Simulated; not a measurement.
# Minibands of GaN/AlN superlattices, part 4 of 4

Wanted: band edges and complex bands along the stacking of GaN/AlN. The crystals are GaN zinc blende(111) and AlN zinc blende(111), on a common net of side 3.111 Å (-3.3 % and +0.0 % against typed lattice constants near PBE's). Layer spacings come from each crystal relaxed along the normal on that net, and the joins take the mean spacing. The stacks are then relaxed. The first steps treat the bulk crystals alone. LDA has lattice constants of its own, so the true strain differs.

LDA DFT, plane waves, PAW files (the session's first sound run).

So far, gap on path (eV): step 3 (band edges, strain -0.0331, crystal GaN zinc blende(111)) 2.03; step 5 (band edges, strain -0.0001, crystal AlN zinc blende(111)) 3.14; step 7 (band edges of the superlattice, atomic layers of each crystal 2×4, k-mesh …) 3.04.

### 10. Band edges of the superlattice, atomic layers of each crystal 4×2, k-mesh 12×12×4

Another period, with its own band edges.

Contents of input.yaml:

```yaml
crystal:
  lattice:
    - [3.111, 0.0, 0.0]
    - [-1.5555, 2.6942050312, 0.0]
    - [0.0, 0.0, 7.6694233062]
  atoms:
    - { symbol: "N", position: [0.0, 0.0, -0.0023717868] }
    - { symbol: Ga, position: [0.3333333333, 0.6666666667, 0.0851223009] }
    - { symbol: "N", position: [0.3333333333, 0.6666666667, 0.3361877537] }
    - { symbol: Ga, position: [0.6666666667, 0.3333333333, 0.4229290968] }
    - { symbol: "N", position: [0.6666666667, 0.3333333333, 0.6757243185] }
    - { symbol: Al, position: [0.0, 0.0, 0.7534522272] }
kpoints:
  mp_grid: { grid: [12, 12, 4] }
  band_path: { path: [VBM, CBM], npoints: 24 }
scf:
  occupations: { method: fixed }
  max_iter: 120
hamiltonian:
  xc: lda
output:
  eigenvalues: true
  write_potential: true
  write_density: true
  volumetric_format: npy
```

On the command line:

```console
$ dft run input.yaml --threads 4 --pin off --max-ram 8192MiB --backend cpu --events-out ev --progress --plain --runs-dir out
```

Numbers of over 12 decimals in the logs are rounded to 6 here.

The program printed:

```text
[...]
Crystal: 6 atoms, lattice volume = 64.283 Å³
Basis set: ecut = 420 eV, 1249 PW (Γ)
Bands: 28, of which v1, the nominal top of the filled ones, is band 22 counted from 1 (21 counted from 0)
Symmetry: 6 space group operations
[...]
k-points: 69 of 576 (time reversal used)
[...]
SCF iter   1: F=—  HF=-9053.981206 eV  |F-HF|=—  |Δ(HF+E_count)|=         —  Δρ=1.17e-2  dr2=9.22e-2  ethr=1.77e-3  ⟨swp⟩=4.8  Hψ=7123  notcnv=0  defer=268
[...]
SCF iter   8: F=-9053.953249 eV  HF=-9053.953249 eV  |F-HF|=1.99e-9  |Δ(HF+E_count)|=   9.55e-8  Δρ=2.92e-6  dr2=5.04e-9  ethr=2.27e-10  ⟨swp⟩=3.2  Hψ=4758  notcnv=0
SCF 1 converged in 8 iterations: F = -9053.953249 eV  dr2 = 5.04e-9
[...]
SCF converged after 8 iterations
Free energy (F): -9053.953249 eV
[...]
Internal energy: -9053.953249 eV  (E = F + TS)
E sigma→0 (E₀):  -9053.953249 eV
Fermi energy:    9.123987 eV
[...]
--- Band table (eV; the first three rows and the last of 69) ---
  k-point 0: bands = [... 18 lower, 8.5497, 8.9374, 9.1240, 9.1240, 11.6892, 14.1791, 14.9193, 17.9439, ... 2 higher]
  k-point 1: bands = [... 18 lower, 8.6026, 8.6026, 9.0854, 9.0854, 12.2321, 13.9148, 14.9128, 17.9723, ... 2 higher]
  k-point 2: bands = [... 18 lower, 8.6622, 8.6622, 9.0379, 9.0379, 12.9901, 13.3590, 14.9066, 17.9948, ... 2 higher]
  k-point 68: bands = [... 18 lower, 5.6284, 6.6003, 6.6797, 6.7679, 15.2654, 15.2758, 15.7121, 16.9454, ... 2 higher]
```

Wall time 13 s (4 threads of Arm Neoverse N1, shared host); peak memory 0.38 GiB; 48 s of CPU time.

This step gave:

```yaml
gap_on_the_k_mesh: 2.565 eV
gap_on_path: 2.565 eV, by band count; negative where bands overlap
edge_places_on_path: 0, 0 1/A along the path
```

Levels at VBM (eV): -5.81, -5.09, -1.13, -1.13, -0.57, -0.57, -0.19, 0.00, 0.00, 2.57, 5.06, 5.80.

The searched edges give 2.57 eV, as on the mesh.

Between step 7 and this run (GaN (4) / AlN (2) and atomic layers of each crystal 4×2) the value for the gap on path moves from 3.04 eV to 2.57 eV.

### 11. Minibands and complex bands along the stacking, atomic layers of each crystal 4×2

This step: LDA DFT, plane waves, PAW files; complex bands by layer matching along the plane's normal.

The whole cell is now the period, so open channels are minibands and Im kz is the decay through the stack.

Edit input.yaml of step 10 so:

```diff
@@ -14,3 +14,2 @@
   mp_grid: { grid: [12, 12, 4] }
-  band_path: { path: [VBM, CBM], npoints: 24 }
 scf:
@@ -22,4 +21,6 @@
   eigenvalues: true
-  write_potential: true
-  write_density: true
-  volumetric_format: npy
+  transmission:
+    leads: [[0, 0]]
+    kpoints: [[0.0, 0.0], [0.5, 0.0]]
+    e_range: [-1.5, 4.07]
+    de: 0.08
```

The program printed:

```text
[...]
Crystal: 6 atoms, lattice volume = 64.283 Å³
Basis set: ecut = 420 eV, 1249 PW (Γ)
Bands: 28, of which v1, the nominal top of the filled ones, is band 22 counted from 1 (21 counted from 0)
Symmetry: 6 space group operations
[...]
k-points: 69 of 576 (time reversal used)
[...]
SCF iter   1: F=—  HF=-9053.981206 eV  |F-HF|=—  |Δ(HF+E_count)|=         —  Δρ=1.17e-2  dr2=9.22e-2  ethr=1.77e-3  ⟨swp⟩=4.8  Hψ=7123  notcnv=0  defer=268
[...]
SCF iter   8: F=-9053.953249 eV  HF=-9053.953249 eV  |F-HF|=1.99e-9  |Δ(HF+E_count)|=   9.55e-8  Δρ=2.92e-6  dr2=5.04e-9  ethr=2.27e-10  ⟨swp⟩=3.2  Hψ=4758  notcnv=0
SCF 1 converged in 8 iterations: F = -9053.953249 eV  dr2 = 5.04e-9
[...]
transmission: 10 of 20 steps passed
transmission: 20 of 20 steps passed
SCF converged after 8 iterations
Free energy (F): -9053.953249 eV
[...]
Internal energy: -9053.953249 eV  (E = F + TS)
E sigma→0 (E₀):  -9053.953249 eV
Fermi energy:    9.123987 eV
[...]
--- Band table (eV; the first three rows and the last of 69) ---
  k-point 0: bands = [... 18 lower, 8.5497, 8.9374, 9.1240, 9.1240, 11.6892, 14.1791, 14.9193, 17.9439, ... 2 higher]
  k-point 1: bands = [... 18 lower, 8.6026, 8.6026, 9.0854, 9.0854, 12.2321, 13.9148, 14.9128, 17.9723, ... 2 higher]
  k-point 2: bands = [... 18 lower, 8.6622, 8.6622, 9.0379, 9.0379, 12.9901, 13.3590, 14.9066, 17.9948, ... 2 higher]
  k-point 68: bands = [... 18 lower, 5.6284, 6.6003, 6.6797, 6.7679, 15.2654, 15.2758, 15.7121, 16.9454, ... 2 higher]
--- Transmission ---
  basis      : 73 plane waves across, 10 finite elements along
  points     : 2, as listed
[...]
crystal 0  : N3Ga2Al1, at the sites [0, 0], period 7.6694 Å: whole cells are its period
[...]
channels       : 0.000000e0 a spin
[...]
slowest decay  : 0.1920 /Å at (0.0000, 0.0000)
```

The job ended after 9.3 s (4 threads; peak memory 0.39 GiB; 35 s of CPU time).

Numbers from this step:

| Item | Value |
| --- | --- |
| decay constant at the filling level, zone centre | 0.1920 Å⁻¹ |
| decay constant at the filling level, slowest listed point | 0.192 Å⁻¹ |

Lower lead, k parallel (0, 0); values up to 1.5 1/Å, a degenerate pair printed once or twice; energies at which all values exceed this have no row. Im kz of the slowest decaying states against energy, zero at the highest filled level on the SCF mesh:

```
energy (eV)  decay 1 (Å⁻¹)  decay 2 (Å⁻¹)  decay 3 (Å⁻¹)  decay 4 (Å⁻¹)
     -1.500          0.622              -              -              -
     -1.020          0.300              -              -              -
     -0.460         0.0398              -              -              -
      0.020         0.0982          0.140           1.50              -
      0.500          0.163          0.529           1.47              -
      0.980          0.188          0.657           1.45           1.49
      1.460          0.190          0.732           1.43           1.46
      2.020          0.158          0.786           1.41           1.42
      2.500         0.0617          0.816           1.39           1.39
      2.980          0.835           1.35           1.39              -
      3.460          0.845           1.29           1.32              -
      4.020         0.0424          0.850           1.16           1.27
```

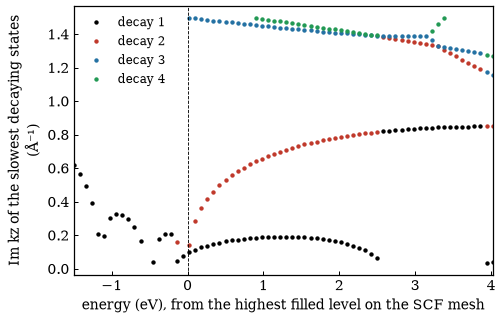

Im kz of the slowest decaying states, plotted against energy.

Lower lead, k parallel (0, 0). Table of Re kz of states that move upwards by energy, zero at the highest filled level on the SCF mesh:

| energy (eV) | channel 1 (Å⁻¹) | channel 2 (Å⁻¹) | channel 3 (Å⁻¹) |
| --- | --- | --- | --- |
| -1.500 | -0.306 | - | - |
| -1.020 | -0.229 | - | - |
| -0.460 | -0.121 | - | - |
| 0.020 | - | - | - |
| 0.500 | - | - | - |
| 0.980 | - | - | - |
| 1.460 | - | - | - |
| 2.020 | - | - | - |
| 2.500 | - | - | - |
| 2.980 | 0.174 | - | - |
| 3.460 | 0.285 | - | - |
| 4.020 | - | - | - |

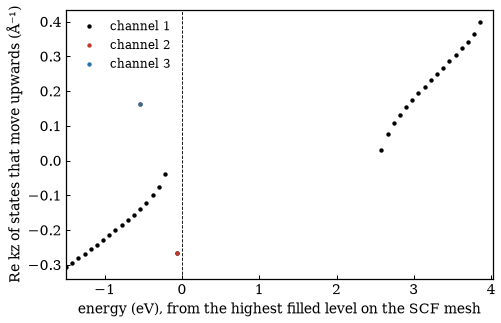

Re kz of states that move upwards against energy.

Lower lead, k parallel (0.5, 0); values up to 1.5 1/Å, a degenerate pair printed once or twice; energies at which all values exceed this have no row. The Im kz of the slowest decaying states by energy, zero at the highest filled level on the SCF mesh:

```csv
energy (eV),decay 1 (Å⁻¹),decay 2 (Å⁻¹),decay 3 (Å⁻¹),decay 4 (Å⁻¹)
-1.500,0.0366,0.315,1.42,-
-1.020,0.0574,0.345,1.36,-
-0.460,0.228,0.365,0.368,1.28
0.020,0.290,0.370,0.481,1.22
0.500,0.330,0.367,0.553,1.16
0.980,0.355,0.355,0.604,1.10
1.460,0.332,0.370,0.640,1.04
2.020,0.290,0.376,0.669,0.962
2.500,0.230,0.372,0.686,0.899
2.980,0.115,0.360,0.696,0.835
3.460,0.340,0.701,0.771,-
4.020,0.302,0.697,0.701,-
```

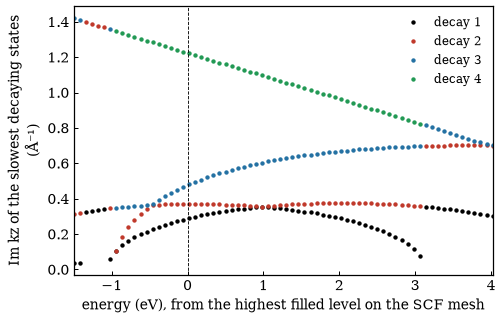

Im kz of the slowest decaying states, plotted against energy.

At the listed wavevectors the last open channel is at -0.06 eV and the next at +2.58 eV on the grid. At +1.30 eV, the grid energy nearest the filling level (the middle of the gap on the SCF mesh), the slowest state at the listed wavevectors decays with κ = 0.192 Å⁻¹, its amplitude falling by e over 5.2 Å.

### 12. Relaxing the interfaces, stack GaN 4 / AlN 4, atomic layers of each crystal 4×4

This step: LDA DFT, plane waves, PAW files.

System of this step: GaN (4) / AlN (4). The cell holds 8 atoms: 4 N, 2 Ga and 2 Al. Its edges and angles: a = 3.111 Å, b = 3.111 Å, c = 10.322 Å, α = 98.7°, β = 81.3°, γ = 120.0°. Regions: 0: GaN, 4 atoms (2 N and 2 Ga); 1: AlN, 4 atoms (2 N and 2 Al). The structure's axis is c.

The stack is relaxed at a fixed cell, since the spacings at the joins were only estimated. The total length stays as laid.

Contents of input.yaml:

```yaml
crystal:
  lattice:
    - [3.111, 0.0, 0.0]
    - [-1.5555, 2.6942050312, 0.0]
    - [1.5555, -0.8980683437, 10.164341326]
  atoms:
    - { symbol: "N", position: [0.0, 0.0, 0.0] }
    - { symbol: Ga, position: [0.3116189038, 0.6883810962, 0.0651432885] }
    - { symbol: "N", position: [0.2484859714, 0.7515140286, 0.2545420859] }
    - { symbol: Ga, position: [0.5601048752, 0.4398951248, 0.3196853745] }
    - { symbol: "N", position: [0.4976534356, 0.5023465644, 0.5070396931] }
    - { symbol: Al, position: [-0.1890625891, 0.1890625891, 0.5671877673] }
    - { symbol: "N", position: [-0.2508325357, 0.2508325357, 0.7524976071] }
    - { symbol: Al, position: [0.0624514395, 0.9375485605, 0.8126456814] }
kpoints:
  mp_grid: { grid: [12, 12, 2] }
scf:
  occupations: { method: fixed }
  max_iter: 120
hamiltonian:
  xc: lda
output:
  eigenvalues: false
  forces: true
relax:
  f_tol: 0.02
  max_steps: 40
```

The program printed:

```text
[...]
atoms:
    - { symbol: N, position: [0.000696807, -0.000696807, -0.00209014] }
    - { symbol: Ga, position: [0.312066, 0.687934, 0.063802] }
    - { symbol: N, position: [0.248902, 0.751098, 0.253297] }
    - { symbol: Ga, position: [0.560459, 0.439541, 0.318625] }
    - { symbol: N, position: [0.496880, 0.503120, 0.509362] }
    - { symbol: Al, position: [-0.189453, 0.189453, 0.568361] }
    - { symbol: N, position: [-0.251225, 0.251225, 0.753674] }
    - { symbol: Al, position: [0.062095, 0.937905, 0.813712] }
[...]
[key lines of the parts left out:]
SCF converged after 4 iterations
Free energy (F): -9943.753276 eV
Fermi energy:    8.657648 eV
```

The job ended after 25 s (4 threads; peak memory 0.47 GiB).

Relaxation path:

| step | energy less that of the first step (eV) | largest force component (eV/Å) |
| --- | --- | --- |
| 1 | 0.0000 | 0.6082 |
| 2 | -0.0128 | 0.3030 |
| 3 | -0.0172 | 0.0188 |
| 4 | -0.0172 | 0.0196 |

The atoms that moved most (Å):

```
atom     dx     dy      dz  length
  N5  0.000  0.000   0.024   0.024
  N1  0.000  0.000  -0.021   0.021
 Ga2  0.000  0.000  -0.014   0.014
  N3  0.000  0.000  -0.013   0.013
  N7  0.000  0.000   0.012   0.012
 Al6  0.000  0.000   0.012   0.012
 Al8  0.000  0.000   0.011   0.011
 Ga4  0.000  0.000  -0.011   0.011
```

Final coordinates:

```xyz
8
Lattice="3.1110 0.0000 0.0000 -1.5555 2.6942 0.0000 1.5555 -0.8981 10.1643" Properties=species:S:1:pos:R:3 pbc="T T T"
N     0.0000    0.0000   -0.0212
Ga    0.0000    1.7961    0.6485
N     0.0000    1.7961    2.5746
Ga    1.5555    0.8981    3.2386
N     1.5555    0.8981    5.1773
Al    0.0000    0.0000    5.7770
N     0.0000    0.0000    7.6606
Al    0.0000    1.7961    8.2708
```

The largest force component on a free atom ends at 0.020 eV/Å.

### 13. Band edges of the superlattice, atomic layers of each crystal 4×4, k-mesh 12×12×2

Another period, with its own band edges.

Contents of input.yaml:

```yaml
crystal:
  lattice:
    - [3.111, 0.0, 0.0]
    - [-1.5555, 2.6942050312, 0.0]
    - [1.5555, -0.8980683437, 10.164341326]
  atoms:
    - { symbol: "N", position: [0.0006968068, -0.0006968068, -0.0020901361] }
    - { symbol: Ga, position: [0.3120656636, 0.6879343364, 0.0638017082] }
    - { symbol: "N", position: [0.2489021507, 0.7510978493, 0.2532966997] }
    - { symbol: Ga, position: [0.560458884, 0.439541116, 0.318624839] }
    - { symbol: "N", position: [0.4968801007, 0.5031198993, 0.5093617409] }
    - { symbol: Al, position: [-0.1894534593, 0.1894534593, 0.5683610978] }
    - { symbol: "N", position: [-0.2512254885, 0.2512254885, 0.753673584] }
    - { symbol: Al, position: [0.0620948427, 0.9379051573, 0.8137119643] }
kpoints:
  mp_grid: { grid: [12, 12, 2] }
  band_path: { path: [VBM, CBM], npoints: 24 }
scf:
  occupations: { method: fixed }
  max_iter: 120
hamiltonian:
  xc: lda
output:
  eigenvalues: true
  write_potential: true
  write_density: true
  volumetric_format: npy
```

The program printed:

```text
Warning: the atoms were moved onto the symmetric positions of the space group found under crystal.symmetry.tolerance 1.0e-5 (fractional; no operation is sought that the atoms, as they stand in a round, miss by more than twice it, and no atom is moved by as much as it), and the run uses the moved positions. Before a round's move an operation carried an atom to 1.09e-5 Å from where it should land, the largest such dist [...]
[...]
--- Band table (eV; the first three rows and the last of 86) ---
  k-point 0: bands = [... 22 lower, 8.1647, 8.4140, 8.6576, 8.6576, 11.4319, 13.5028, 13.8800, 14.7881, ... 4 higher]
  k-point 1: bands = [... 22 lower, 8.1972, 8.1972, 8.6427, 8.6427, 12.1580, 12.7374, 14.0967, 14.8288, ... 4 higher]
  k-point 2: bands = [... 22 lower, 8.0837, 8.1149, 8.3846, 8.5697, 11.9185, 13.8168, 14.1592, 15.1060, ... 4 higher]
  k-point 85: bands = [... 22 lower, 6.7480, 6.9568, 7.2785, 7.4748, 12.2182, 12.7237, 14.6236, 15.3517, ... 4 higher]
[key lines of the parts left out:]
SCF converged after 8 iterations
Free energy (F): -9943.753276 eV
Fermi energy:    8.657580 eV
```

Elapsed: 32 s, on 4 threads; peak memory 0.46 GiB.

The searched edges give 2.77 eV, as on the mesh.

Between step 7 and this run (8 atoms and atomic layers of each crystal 4×4) the value for the gap on path moves from 3.04 eV to 2.77 eV.

### 14. Minibands and complex bands along the stacking, atomic layers of each crystal 4×4, k-mesh 12×12×2

This step: LDA DFT, plane waves, PAW files; complex bands by layer matching along the plane's normal.

The whole cell is now the period, so open channels are minibands and Im kz is the decay through the stack.

Edit input.yaml of step 13 so:

```diff
@@ -16,3 +16,2 @@
   mp_grid: { grid: [12, 12, 2] }
-  band_path: { path: [VBM, CBM], npoints: 24 }
 scf:
@@ -24,4 +23,6 @@
   eigenvalues: true
-  write_potential: true
-  write_density: true
-  volumetric_format: npy
+  transmission:
+    leads: [[0, 0]]
+    kpoints: [[0.0, 0.0], [0.5, 0.0]]
+    e_range: [-1.5, 4.27]
+    de: 0.08
```

The program printed:

```text
[...]
Crystal: 8 atoms, lattice volume = 85.194 Å³
Basis set: ecut = 420 eV, 1641 PW (Γ)
Bands: 34, of which v1, the nominal top of the filled ones, is band 26 counted from 1 (25 counted from 0)
Symmetry: 2 space group operations
k-points: 86 of 288 (time reversal used)
[...]
k-point 85: bands = [... 22 lower, 6.7480, 6.9568, 7.2785, 7.4748, 12.2182, 12.7237, 14.6236, 15.3517, ... 4 higher]
--- Transmission ---
  basis      : 73 plane waves across, 13 finite elements along
  points     : 2, as listed
[...]
crystal 0  : N4Al2Ga2, at the sites [0, 0], period 10.1643 Å: whole cells are its period
[...]
channels       : 0.000000e0 a spin
[...]
slowest decay  : 0.2108 /Å at (0.0000, 0.0000)
[key lines of the parts left out:]
SCF converged after 8 iterations
Free energy (F): -9943.753276 eV
Fermi energy:    8.657580 eV
```

Run time: 17 s. Hardware: 4 threads; peak memory 0.46 GiB; 63 s of CPU time.

At the listed wavevectors the last open channel is at -0.30 eV and the next at +2.82 eV on the grid. At +1.38 eV, the grid energy nearest the filling level (the middle of the gap on the SCF mesh), the slowest state at the listed wavevectors decays with κ = 0.211 Å⁻¹, its amplitude falling by e over 4.7 Å.

### 15. The same cell, other settings

This step: LDA DFT, plane waves, PAW files; complex bands by layer matching along the plane's normal; changed: output.transmission.temperature = 0.5.

This run repeats an earlier one, its twin (the minibands run), with one setting changed (output.transmission.temperature; files written aside). The setting was drawn as a possible misstep, on purpose.

Edit input.yaml of step 14 so:

```diff
@@ -28 +28,2 @@
     de: 0.08
+    temperature: 0.5
```

The program printed:

```text
Error: invalid value for `output.transmission.temperature`: must be finite and ≥ 1.2; got 0.5 K
```

It took 0.15 s on 4 threads; peak memory 0.082 GiB.

The program refused the input before any cycle.

The program's message: “Error: invalid value for `output.transmission.temperature`: must be finite and ≥ 1.2; got 0.5 K”

The change that led to it: output.transmission.temperature = 0.5.

### 16. Outcome

- gap, 2+4 layers: 3.04 eV
- gap, 4+2 layers: 2.57 eV
- gap, 4+4 layers: 2.77 eV
- least decay at +1.56 eV, listed points, 2+4 layers: 0.231 Å⁻¹
- least decay at +1.30 eV, listed points, 4+2 layers: 0.192 Å⁻¹
- least decay at +1.38 eV, listed points, 4+4 layers: 0.211 Å⁻¹

In words: The gap is smallest for 4+2 layers and largest for 2+4, a spread of 0.48 eV (2.57 to 3.04 eV). Both layers differ between these two. Thickening the first crystal alone, from 2 to 4 planes, takes the gap from 3.04 to 2.77 eV. A semilocal functional narrows gaps.

[Logs are printed without paths, hosts, clocks, repeated set-up lines and the standing remarks that a program may print on its own settings, such as how far it seeks lower states.]

[Hosts, paths, dates, database ids (printed as entryN), source tags and the programs' standing remarks are cut or masked in the printed files.]
